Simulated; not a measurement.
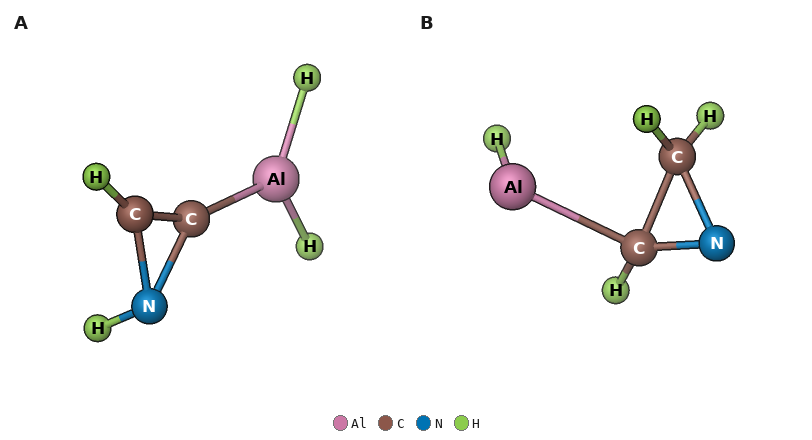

2 stationary structures of one formula. Geometries: PBE0-D4/def2-TZVP. Electronic energies: RHF-CCSD(T) (frozen core)/def2-TZVPP, without zero-point energy. No frequency run is at hand to confirm each as a minimum. Each is one conformer, not always the lowest.

Which is lowest in energy, and by how much?

A is lowest (C1); B lies 31.4 kJ/mol above it (C1).

Give E(B) − E(A) in kJ/mol at these levels too: PBE0-D4/def2-TZVP; PBE-D4/def2-TZVPP; RHF-CCSD(T) (frozen core)/def2-TZVPP; r2SCAN-D4/def2-TZVPP; PBE0-D4/def2-TZVPP; ωB97M-V/def2-TZVPP; B3LYP-D4/def2-TZVPP.

```tsv
level	E(B) − E(A) (kJ/mol)
PBE0-D4/def2-TZVP	+14.0
PBE-D4/def2-TZVPP	−5.5
RHF-CCSD(T) (frozen core)/def2-TZVPP	+31.4
r2SCAN-D4/def2-TZVPP	+14.5
PBE0-D4/def2-TZVPP	+14.7
ωB97M-V/def2-TZVPP	+37.4
B3LYP-D4/def2-TZVPP	+27.5
```

Cost: 14 timed runs behind this (inputs of 8 atoms) took 1.4 to 39 s of wall time each (median 3 s), on 2 threads of Intel Xeon Platinum 8488C. The hosts were shared, so the times are rough. The program was a development build.
